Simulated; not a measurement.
# Run report: SiHCl2O, molecular dynamics (part 1 of 5)

SiHCl2O, multiplicity 2, computed with UKS B3LYP/STO-3G.

It belongs to a series of runs on one base structure; here: dynamics from the last frame of an earlier run.

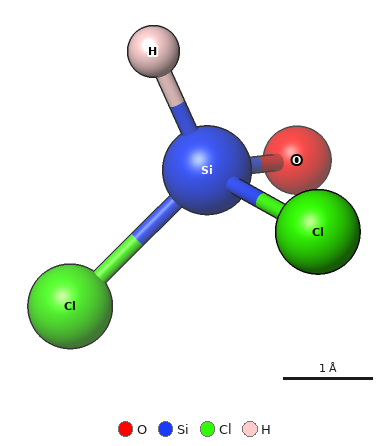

The input geometry (ball-and-stick view, seen at a tilt).

## Key numbers

```tsv
quantity	value
outcome	finished
mean temperature over the second half	1172 K
trajectory	236 steps, 118 fs
ensemble	nve
temperature in the input	1500.0 K
time step	0.5 fs
potential energy (last step)	−34594.2280 eV
mean-field energy (last step)	−34594.2280 eV
⟨S²⟩ (last step)	0.753
largest force (length of the vector) (last step)	3.034 eV/Å
hardware	1 thread of Arm Neoverse V2, 24 GiB of memory available, shared host
wall time	9 min
peak memory	0.13 GiB
```

## Remarks

So short a trajectory is not equilibrated.

## Input
```yaml
crystal:
  periodic: [false, false, false]
  atoms:
    - { symbol: O, position_ang: [-0.466913, -0.366858, 1.491559] }
    - { symbol: Si, position_ang: [-0.048211, 0.119265, -0.054913] }
    - { symbol: Cl, position_ang: [-0.834127, 2.078776, -0.22082] }
    - { symbol: Cl, position_ang: [-1.058808, -1.08286, -1.589873] }
    - { symbol: H, position_ang: [1.468001, 0.211384, -0.308091] }
magnetization:
  spin_polarized: true
  initial_magnetization: 1
basis:
  gaussian: { orbitals: STO-3G }
hamiltonian:
  xc: b3lyp
md:
  timestep: 0.5
  n_steps: 236
  ensemble: nve
  temperature: 1500.0
  initial_velocities: maxwell_boltzmann
  seed: 836391
  masses: [{ species: H, mass: 3.016 }]
```

Launched with:
```bash
dft run input.yaml --threads 1 --pin off --max-ram 2048MiB --backend cpu --events-out ev --progress --plain --runs-dir out
```

## The program's output
```
Engine: dft, aarch64-unknown-linux-gnu
Functional definition: B3LYP
  parameter a0 = 0.2
  parameter ax = 0.72
  parameter ac = 0.81
  exchange = (1 - a0 - ax)*slater_x + ax*b88_x + a0*exact_x
  correlation = (1 - ac)*vwn_rpa_c + ac*lyp_c
420 factors; integrals over basis functions are off by at most 6.9e-6 eV
mean field evaluation 1: about -34590.1732 eV, gradient 2.1e1 eV
mean field evaluation 2: about -34589.7408 eV, gradient 2.5e1 eV
mean field evaluation 4: about -34594.3293 eV, gradient 1.1e0 eV
mean field evaluation 8: about -34594.3408 eV, gradient 2.3e-2 eV
mean field evaluation 16: about -34594.3412 eV, gradient 5.0e-4 eV
mean field -34594.34120041 eV, -1271.3185902286 hartree, gradient 1.5e-6 eV, S^2 0.752768; 2 other end points of the search recorded, 0 dependent functions left out
the calculation of the forces begins
reference -34594.34135529 eV, -1271.3185959201 hartree; 29, 28 occupied and 4, 5 virtual orbitals, 420 factors
md step     0: t =     0.00 fs  T =  1500.0 K  F+E_penalty+E_count = -34594.34120041 eV  E_kin = 0.581670 eV  conserved = -34593.75953042 eV  (61 SCF iters)
these checks for a lower state are left out or cut short: starts, cluster_reference, orbital_swaps, neighbouring_geometries, increment
420 factors; integrals over basis functions are off by at most 7.1e-6 eV
mean field evaluation 32: about -34594.3579 eV, gradient 2.2e-1 eV
mean field -34594.35859014 eV, -1271.3192292891 hartree, gradient 4.2e-6 eV, S^2 0.752760; 0 other end points of the search recorded, 0 dependent functions left out
the calculation of the forces begins
reference -34594.35874498 eV, -1271.3192349796 hartree; 29, 28 occupied and 4, 5 virtual orbitals, 420 factors
md step     1: t =     0.50 fs  T =  1544.7 K  F+E_penalty+E_count = -34594.35859014 eV  E_kin = 0.599016 eV  conserved = -34593.75957435 eV  (46 SCF iters)
[... from here on the SCF iterations and repeated set-up lines of each step are left out, up to the last step ...]
md step     2: t =     1.00 fs  T =  1589.2 K  F+E_penalty+E_count = -34594.37586235 eV  E_kin = 0.616241 eV  conserved = -34593.75962085 eV  (45 SCF iters)
md step     3: t =     1.50 fs  T =  1631.3 K  F+E_penalty+E_count = -34594.39224307 eV  E_kin = 0.632575 eV  conserved = -34593.75966839 eV  (36 SCF iters)
md step     4: t =     2.00 fs  T =  1669.1 K  F+E_penalty+E_count = -34594.40693935 eV  E_kin = 0.647225 eV  conserved = -34593.75971435 eV  (38 SCF iters)
md step     5: t =     2.50 fs  T =  1700.5 K  F+E_penalty+E_count = -34594.41917828 eV  E_kin = 0.659422 eV  conserved = -34593.75975638 eV  (38 SCF iters)
md step     6: t =     3.00 fs  T =  1723.8 K  F+E_penalty+E_count = -34594.42824690 eV  E_kin = 0.668455 eV  conserved = -34593.75979227 eV  (38 SCF iters)
md step     7: t =     3.50 fs  T =  1737.4 K  F+E_penalty+E_count = -34594.43353133 eV  E_kin = 0.673713 eV  conserved = -34593.75981869 eV  (38 SCF iters)
md step     8: t =     4.00 fs  T =  1740.0 K  F+E_penalty+E_count = -34594.43455835 eV  E_kin = 0.674724 eV  conserved = -34593.75983403 eV  (70 SCF iters)
md step     9: t =     4.50 fs  T =  1730.9 K  F+E_penalty+E_count = -34594.43102708 eV  E_kin = 0.671191 eV  conserved = -34593.75983604 eV  (78 SCF iters)
md step    10: t =     5.00 fs  T =  1709.8 K  F+E_penalty+E_count = -34594.42283800 eV  E_kin = 0.663013 eV  conserved = -34593.75982513 eV  (67 SCF iters)
md step    11: t =     5.50 fs  T =  1677.0 K  F+E_penalty+E_count = -34594.41010307 eV  E_kin = 0.650302 eV  conserved = -34593.75980067 eV  (58 SCF iters)
md step    12: t =     6.00 fs  T =  1633.4 K  F+E_penalty+E_count = -34594.39314760 eV  E_kin = 0.633383 eV  conserved = -34593.75976421 eV  (59 SCF iters)
md step    13: t =     6.50 fs  T =  1580.2 K  F+E_penalty+E_count = -34594.37248913 eV  E_kin = 0.612772 eV  conserved = -34593.75971676 eV  (57 SCF iters)
md step    14: t =     7.00 fs  T =  1519.3 K  F+E_penalty+E_count = -34594.34880768 eV  E_kin = 0.589143 eV  conserved = -34593.75966448 eV  (59 SCF iters)
md step    15: t =     7.50 fs  T =  1452.6 K  F+E_penalty+E_count = -34594.32288582 eV  E_kin = 0.563277 eV  conserved = -34593.75960929 eV  (39 SCF iters)
md step    16: t =     8.00 fs  T =  1382.2 K  F+E_penalty+E_count = -34594.29555512 eV  E_kin = 0.535999 eV  conserved = -34593.75955582 eV  (53 SCF iters)
md step    17: t =     8.50 fs  T =  1310.3 K  F+E_penalty+E_count = -34594.26762911 eV  E_kin = 0.508121 eV  conserved = -34593.75950785 eV  (53 SCF iters)
md step    18: t =     9.00 fs  T =  1238.8 K  F+E_penalty+E_count = -34594.23984446 eV  E_kin = 0.480376 eV  conserved = -34593.75946840 eV  (51 SCF iters)
md step    19: t =     9.50 fs  T =  1169.2 K  F+E_penalty+E_count = -34594.21281460 eV  E_kin = 0.453375 eV  conserved = -34593.75943964 eV  (55 SCF iters)
md step    20: t =    10.00 fs  T =  1102.6 K  F+E_penalty+E_count = -34594.18700188 eV  E_kin = 0.427579 eV  conserved = -34593.75942310 eV  (52 SCF iters)
md step    21: t =    10.50 fs  T =  1040.0 K  F+E_penalty+E_count = -34594.16270456 eV  E_kin = 0.403291 eV  conserved = -34593.75941389 eV  (52 SCF iters)
md step    22: t =    11.00 fs  T =   981.7 K  F+E_penalty+E_count = -34594.14008174 eV  E_kin = 0.380669 eV  conserved = -34593.75941234 eV  (52 SCF iters)
md step    23: t =    11.50 fs  T =   927.7 K  F+E_penalty+E_count = -34594.11917472 eV  E_kin = 0.359759 eV  conserved = -34593.75941556 eV  (46 SCF iters)
md step    24: t =    12.00 fs  T =   878.2 K  F+E_penalty+E_count = -34594.09994971 eV  E_kin = 0.340529 eV  conserved = -34593.75942069 eV  (52 SCF iters)
md step    25: t =    12.50 fs  T =   832.7 K  F+E_penalty+E_count = -34594.08234065 eV  E_kin = 0.322915 eV  conserved = -34593.75942518 eV  (30 SCF iters)
md step    26: t =    13.00 fs  T =   791.3 K  F+E_penalty+E_count = -34594.06628827 eV  E_kin = 0.306861 eV  conserved = -34593.75942706 eV  (30 SCF iters)
md step    27: t =    13.50 fs  T =   753.9 K  F+E_penalty+E_count = -34594.05177041 eV  E_kin = 0.292345 eV  conserved = -34593.75942515 eV  (30 SCF iters)
md step    28: t =    14.00 fs  T =   720.5 K  F+E_penalty+E_count = -34594.03882075 eV  E_kin = 0.279402 eV  conserved = -34593.75941909 eV  (30 SCF iters)
md step    29: t =    14.50 fs  T =   691.4 K  F+E_penalty+E_count = -34594.02753509 eV  E_kin = 0.268126 eV  conserved = -34593.75940923 eV  (30 SCF iters)
md step    30: t =    15.00 fs  T =   667.1 K  F+E_penalty+E_count = -34594.01806666 eV  E_kin = 0.258670 eV  conserved = -34593.75939652 eV  (29 SCF iters)
md step    31: t =    15.50 fs  T =   647.9 K  F+E_penalty+E_count = -34594.01061238 eV  E_kin = 0.251230 eV  conserved = -34593.75938225 eV  (30 SCF iters)
md step    32: t =    16.00 fs  T =   634.4 K  F+E_penalty+E_count = -34594.00539333 eV  E_kin = 0.246025 eV  conserved = -34593.75936791 eV  (30 SCF iters)
md step    33: t =    16.50 fs  T =   627.4 K  F+E_penalty+E_count = -34594.00263287 eV  E_kin = 0.243277 eV  conserved = -34593.75935589 eV  (29 SCF iters)
md step    34: t =    17.00 fs  T =   627.1 K  F+E_penalty+E_count = -34594.00252988 eV  E_kin = 0.243184 eV  conserved = -34593.75934579 eV  (30 SCF iters)
md step    35: t =    17.50 fs  T =   634.1 K  F+E_penalty+E_count = -34594.00524239 eV  E_kin = 0.245903 eV  conserved = -34593.75933967 eV  (30 SCF iters)
md step    36: t =    18.00 fs  T =   648.6 K  F+E_penalty+E_count = -34594.01086542 eV  E_kin = 0.251527 eV  conserved = -34593.75933845 eV  (30 SCF iters)
md step    37: t =    18.50 fs  T =   670.7 K  F+E_penalty+E_count = -34594.01941678 eV  E_kin = 0.260074 eV  conserved = -34593.75934232 eV  (30 SCF iters)
md step    38: t =    19.00 fs  T =   700.1 K  F+E_penalty+E_count = -34594.03082868 eV  E_kin = 0.271476 eV  conserved = -34593.75935244 eV  (30 SCF iters)
md step    39: t =    19.50 fs  T =   736.4 K  F+E_penalty+E_count = -34594.04494003 eV  E_kin = 0.285572 eV  conserved = -34593.75936840 eV  (30 SCF iters)
md step    40: t =    20.00 fs  T =   779.1 K  F+E_penalty+E_count = -34594.06149775 eV  E_kin = 0.302108 eV  conserved = -34593.75938990 eV  (28 SCF iters)
md step    41: t =    20.50 fs  T =   827.1 K  F+E_penalty+E_count = -34594.08016099 eV  E_kin = 0.320745 eV  conserved = -34593.75941633 eV  (28 SCF iters)
md step    42: t =    21.00 fs  T =   879.5 K  F+E_penalty+E_count = -34594.10051028 eV  E_kin = 0.341064 eV  conserved = -34593.75944668 eV  (28 SCF iters)
md step    43: t =    21.50 fs  T =   935.0 K  F+E_penalty+E_count = -34594.12206191 eV  E_kin = 0.362582 eV  conserved = -34593.75948007 eV  (27 SCF iters)
md step    44: t =    22.00 fs  T =   992.2 K  F+E_penalty+E_count = -34594.14428509 eV  E_kin = 0.384770 eV  conserved = -34593.75951502 eV  (30 SCF iters)
md step    45: t =    22.50 fs  T =  1049.8 K  F+E_penalty+E_count = -34594.16662414 eV  E_kin = 0.407074 eV  conserved = -34593.75954995 eV  (30 SCF iters)
md step    46: t =    23.00 fs  T =  1106.1 K  F+E_penalty+E_count = -34594.18852297 eV  E_kin = 0.428940 eV  conserved = -34593.75958317 eV  (31 SCF iters)
md step    47: t =    23.50 fs  T =  1160.0 K  F+E_penalty+E_count = -34594.20945160 eV  E_kin = 0.449839 eV  conserved = -34593.75961293 eV  (32 SCF iters)
md step    48: t =    24.00 fs  T =  1210.2 K  F+E_penalty+E_count = -34594.22893325 eV  E_kin = 0.469296 eV  conserved = -34593.75963757 eV  (32 SCF iters)
md step    49: t =    24.50 fs  T =  1255.6 K  F+E_penalty+E_count = -34594.24657023 eV  E_kin = 0.486915 eV  conserved = -34593.75965564 eV  (32 SCF iters)
md step    50: t =    25.00 fs  T =  1295.6 K  F+E_penalty+E_count = -34594.26206679 eV  E_kin = 0.502401 eV  conserved = -34593.75966619 eV  (32 SCF iters)
md step    51: t =    25.50 fs  T =  1329.6 K  F+E_penalty+E_count = -34594.27524558 eV  E_kin = 0.515577 eV  conserved = -34593.75966823 eV  (32 SCF iters)
md step    52: t =    26.00 fs  T =  1357.5 K  F+E_penalty+E_count = -34594.28605824 eV  E_kin = 0.526396 eV  conserved = -34593.75966188 eV  (32 SCF iters)
md step    53: t =    26.50 fs  T =  1379.5 K  F+E_penalty+E_count = -34594.29458504 eV  E_kin = 0.534937 eV  conserved = -34593.75964786 eV  (42 SCF iters)
md step    54: t =    27.00 fs  T =  1396.1 K  F+E_penalty+E_count = -34594.30102455 eV  E_kin = 0.541397 eV  conserved = -34593.75962754 eV  (32 SCF iters)
md step    55: t =    27.50 fs  T =  1408.2 K  F+E_penalty+E_count = -34594.30567278 eV  E_kin = 0.546070 eV  conserved = -34593.75960292 eV  (51 SCF iters)
md step    56: t =    28.00 fs  T =  1416.6 K  F+E_penalty+E_count = -34594.30889326 eV  E_kin = 0.549317 eV  conserved = -34593.75957642 eV  (51 SCF iters)
md step    57: t =    28.50 fs  T =  1422.3 K  F+E_penalty+E_count = -34594.31108055 eV  E_kin = 0.551530 eV  conserved = -34593.75955068 eV  (51 SCF iters)
md step    58: t =    29.00 fs  T =  1426.3 K  F+E_penalty+E_count = -34594.31262097 eV  E_kin = 0.553093 eV  conserved = -34593.75952808 eV  (51 SCF iters)
md step    59: t =    29.50 fs  T =  1429.5 K  F+E_penalty+E_count = -34594.31385382 eV  E_kin = 0.554345 eV  conserved = -34593.75950891 eV  (52 SCF iters)
md step    60: t =    30.00 fs  T =  1432.6 K  F+E_penalty+E_count = -34594.31504732 eV  E_kin = 0.555549 eV  conserved = -34593.75949829 eV  (36 SCF iters)
md step    61: t =    30.50 fs  T =  1436.0 K  F+E_penalty+E_count = -34594.31636617 eV  E_kin = 0.556871 eV  conserved = -34593.75949480 eV  (53 SCF iters)
md step    62: t =    31.00 fs  T =  1439.9 K  F+E_penalty+E_count = -34594.31787058 eV  E_kin = 0.558372 eV  conserved = -34593.75949857 eV  (53 SCF iters)
md step    63: t =    31.50 fs  T =  1444.1 K  F+E_penalty+E_count = -34594.31951646 eV  E_kin = 0.560008 eV  conserved = -34593.75950847 eV  (53 SCF iters)
md step    64: t =    32.00 fs  T =  1448.4 K  F+E_penalty+E_count = -34594.32117081 eV  E_kin = 0.561647 eV  conserved = -34593.75952357 eV  (53 SCF iters)
md step    65: t =    32.50 fs  T =  1452.1 K  F+E_penalty+E_count = -34594.32263164 eV  E_kin = 0.563091 eV  conserved = -34593.75954089 eV  (55 SCF iters)
md step    66: t =    33.00 fs  T =  1454.7 K  F+E_penalty+E_count = -34594.32365859 eV  E_kin = 0.564099 eV  conserved = -34593.75955912 eV  (55 SCF iters)
md step    67: t =    33.50 fs  T =  1455.5 K  F+E_penalty+E_count = -34594.32399864 eV  E_kin = 0.564422 eV  conserved = -34593.75957650 eV  (55 SCF iters)
md step    68: t =    34.00 fs  T =  1454.0 K  F+E_penalty+E_count = -34594.32341207 eV  E_kin = 0.563821 eV  conserved = -34593.75959109 eV  (55 SCF iters)
md step    69: t =    34.50 fs  T =  1449.5 K  F+E_penalty+E_count = -34594.32169539 eV  E_kin = 0.562093 eV  conserved = -34593.75960281 eV  (55 SCF iters)
md step    70: t =    35.00 fs  T =  1441.8 K  F+E_penalty+E_count = -34594.31869351 eV  E_kin = 0.559083 eV  conserved = -34593.75961076 eV  (44 SCF iters)
md step    71: t =    35.50 fs  T =  1430.4 K  F+E_penalty+E_count = -34594.31430975 eV  E_kin = 0.554695 eV  conserved = -34593.75961465 eV  (55 SCF iters)
md step    72: t =    36.00 fs  T =  1415.5 K  F+E_penalty+E_count = -34594.30850845 eV  E_kin = 0.548893 eV  conserved = -34593.75961511 eV  (39 SCF iters)
md step    73: t =    36.50 fs  T =  1396.9 K  F+E_penalty+E_count = -34594.30130988 eV  E_kin = 0.541698 eV  conserved = -34593.75961164 eV  (39 SCF iters)
md step    74: t =    37.00 fs  T =  1375.0 K  F+E_penalty+E_count = -34594.29278594 eV  E_kin = 0.533181 eV  conserved = -34593.75960528 eV  (57 SCF iters)
md step    75: t =    37.50 fs  T =  1349.9 K  F+E_penalty+E_count = -34594.28304821 eV  E_kin = 0.523451 eV  conserved = -34593.75959676 eV  (57 SCF iters)
md step    76: t =    38.00 fs  T =  1322.0 K  F+E_penalty+E_count = -34594.27223673 eV  E_kin = 0.512650 eV  conserved = -34593.75958703 eV  (57 SCF iters)
md step    77: t =    38.50 fs  T =  1291.8 K  F+E_penalty+E_count = -34594.26050632 eV  E_kin = 0.500930 eV  conserved = -34593.75957626 eV  (57 SCF iters)
md step    78: t =    39.00 fs  T =  1259.6 K  F+E_penalty+E_count = -34594.24801660 eV  E_kin = 0.488450 eV  conserved = -34593.75956631 eV  (55 SCF iters)
md step    79: t =    39.50 fs  T =  1225.8 K  F+E_penalty+E_count = -34594.23491668 eV  E_kin = 0.475359 eV  conserved = -34593.75955722 eV  (56 SCF iters)
md step    80: t =    40.00 fs  T =  1190.8 K  F+E_penalty+E_count = -34594.22133726 eV  E_kin = 0.461788 eV  conserved = -34593.75954964 eV  (63 SCF iters)
md step    81: t =    40.50 fs  T =  1154.9 K  F+E_penalty+E_count = -34594.20738127 eV  E_kin = 0.447837 eV  conserved = -34593.75954401 eV  (67 SCF iters)
md step    82: t =    41.00 fs  T =  1118.1 K  F+E_penalty+E_count = -34594.19311760 eV  E_kin = 0.433577 eV  conserved = -34593.75954062 eV  (66 SCF iters)
md step    83: t =    41.50 fs  T =  1080.6 K  F+E_penalty+E_count = -34594.17857766 eV  E_kin = 0.419038 eV  conserved = -34593.75953954 eV  (64 SCF iters)
md step    84: t =    42.00 fs  T =  1042.4 K  F+E_penalty+E_count = -34594.16375527 eV  E_kin = 0.404214 eV  conserved = -34593.75954107 eV  (65 SCF iters)
md step    85: t =    42.50 fs  T =  1003.3 K  F+E_penalty+E_count = -34594.14860817 eV  E_kin = 0.389064 eV  conserved = -34593.75954422 eV  (68 SCF iters)
md step    86: t =    43.00 fs  T =   963.2 K  F+E_penalty+E_count = -34594.13306638 eV  E_kin = 0.373518 eV  conserved = -34593.75954842 eV  (59 SCF iters)
md step    87: t =    43.50 fs  T =   921.9 K  F+E_penalty+E_count = -34594.11704201 eV  E_kin = 0.357489 eV  conserved = -34593.75955304 eV  (74 SCF iters)
md step    88: t =    44.00 fs  T =   879.1 K  F+E_penalty+E_count = -34594.10044284 eV  E_kin = 0.340886 eV  conserved = -34593.75955706 eV  (75 SCF iters)
md step    89: t =    44.50 fs  T =   834.6 K  F+E_penalty+E_count = -34594.08318932 eV  E_kin = 0.323630 eV  conserved = -34593.75955932 eV  (76 SCF iters)
md step    90: t =    45.00 fs  T =   788.3 K  F+E_penalty+E_count = -34594.06523348 eV  E_kin = 0.305675 eV  conserved = -34593.75955855 eV  (78 SCF iters)
md step    91: t =    45.50 fs  T =   740.2 K  F+E_penalty+E_count = -34594.04657872 eV  E_kin = 0.287025 eV  conserved = -34593.75955367 eV  (76 SCF iters)
md step    92: t =    46.00 fs  T =   690.5 K  F+E_penalty+E_count = -34594.02729789 eV  E_kin = 0.267754 eV  conserved = -34593.75954367 eV  (81 SCF iters)
md step    93: t =    46.50 fs  T =   639.6 K  F+E_penalty+E_count = -34594.00754828 eV  E_kin = 0.248020 eV  conserved = -34593.75952795 eV  (78 SCF iters)
md step    94: t =    47.00 fs  T =   588.2 K  F+E_penalty+E_count = -34593.98758017 eV  E_kin = 0.228074 eV  conserved = -34593.75950634 eV  (81 SCF iters)
md step    95: t =    47.50 fs  T =   537.1 K  F+E_penalty+E_count = -34593.96773760 eV  E_kin = 0.208258 eV  conserved = -34593.75947963 eV  (77 SCF iters)
md step    96: t =    48.00 fs  T =   487.4 K  F+E_penalty+E_count = -34593.94844759 eV  E_kin = 0.188999 eV  conserved = -34593.75944902 eV  (80 SCF iters)
md step    97: t =    48.50 fs  T =   440.4 K  F+E_penalty+E_count = -34593.93019926 eV  E_kin = 0.170783 eV  conserved = -34593.75941648 eV  (79 SCF iters)
md step    98: t =    49.00 fs  T =   397.5 K  F+E_penalty+E_count = -34593.91351184 eV  E_kin = 0.154127 eV  conserved = -34593.75938442 eV  (77 SCF iters)
md step    99: t =    49.50 fs  T =   359.8 K  F+E_penalty+E_count = -34593.89889482 eV  E_kin = 0.139539 eV  conserved = -34593.75935565 eV  (76 SCF iters)
md step   100: t =    50.00 fs  T =   328.7 K  F+E_penalty+E_count = -34593.88680399 eV  E_kin = 0.127471 eV  conserved = -34593.75933318 eV  (78 SCF iters)
md step   101: t =    50.50 fs  T =   305.0 K  F+E_penalty+E_count = -34593.87759770 eV  E_kin = 0.118279 eV  conserved = -34593.75931899 eV  (75 SCF iters)
md step   102: t =    51.00 fs  T =   289.3 K  F+E_penalty+E_count = -34593.87150184 eV  E_kin = 0.112187 eV  conserved = -34593.75931467 eV  (62 SCF iters)
md step   103: t =    51.50 fs  T =   281.8 K  F+E_penalty+E_count = -34593.86858578 eV  E_kin = 0.109265 eV  conserved = -34593.75932072 eV  (74 SCF iters)
md step   104: t =    52.00 fs  T =   282.2 K  F+E_penalty+E_count = -34593.86875480 eV  E_kin = 0.109418 eV  conserved = -34593.75933652 eV  (77 SCF iters)
md step   105: t =    52.50 fs  T =   289.9 K  F+E_penalty+E_count = -34593.87175983 eV  E_kin = 0.112399 eV  conserved = -34593.75936043 eV  (75 SCF iters)
md step   106: t =    53.00 fs  T =   303.9 K  F+E_penalty+E_count = -34593.87722295 eV  E_kin = 0.117833 eV  conserved = -34593.75939003 eV  (76 SCF iters)
md step   107: t =    53.50 fs  T =   323.0 K  F+E_penalty+E_count = -34593.88467539 eV  E_kin = 0.125253 eV  conserved = -34593.75942248 eV  (75 SCF iters)
md step   108: t =    54.00 fs  T =   345.9 K  F+E_penalty+E_count = -34593.89360221 eV  E_kin = 0.134147 eV  conserved = -34593.75945476 eV  (43 SCF iters)
md step   109: t =    54.50 fs  T =   371.4 K  F+E_penalty+E_count = -34593.90348871 eV  E_kin = 0.144004 eV  conserved = -34593.75948446 eV  (75 SCF iters)
md step   110: t =    55.00 fs  T =   398.0 K  F+E_penalty+E_count = -34593.91386146 eV  E_kin = 0.154352 eV  conserved = -34593.75950939 eV  (75 SCF iters)
md step   111: t =    55.50 fs  T =   425.0 K  F+E_penalty+E_count = -34593.92432192 eV  E_kin = 0.164794 eV  conserved = -34593.75952818 eV  (44 SCF iters)
md step   112: t =    56.00 fs  T =   451.4 K  F+E_penalty+E_count = -34593.93456868 eV  E_kin = 0.175028 eV  conserved = -34593.75954024 eV  (43 SCF iters)
md step   113: t =    56.50 fs  T =   476.7 K  F+E_penalty+E_count = -34593.94440806 eV  E_kin = 0.184862 eV  conserved = -34593.75954565 eV  (75 SCF iters)
md step   114: t =    57.00 fs  T =   500.8 K  F+E_penalty+E_count = -34593.95375382 eV  E_kin = 0.194209 eV  conserved = -34593.75954496 eV  (72 SCF iters)
md step   115: t =    57.50 fs  T =   523.7 K  F+E_penalty+E_count = -34593.96261811 eV  E_kin = 0.203079 eV  conserved = -34593.75953921 eV  (67 SCF iters)
md step   116: t =    58.00 fs  T =   545.6 K  F+E_penalty+E_count = -34593.97109535 eV  E_kin = 0.211566 eV  conserved = -34593.75952970 eV  (74 SCF iters)
md step   117: t =    58.50 fs  T =   566.9 K  F+E_penalty+E_count = -34593.97934202 eV  E_kin = 0.219824 eV  conserved = -34593.75951788 eV  (72 SCF iters)
```
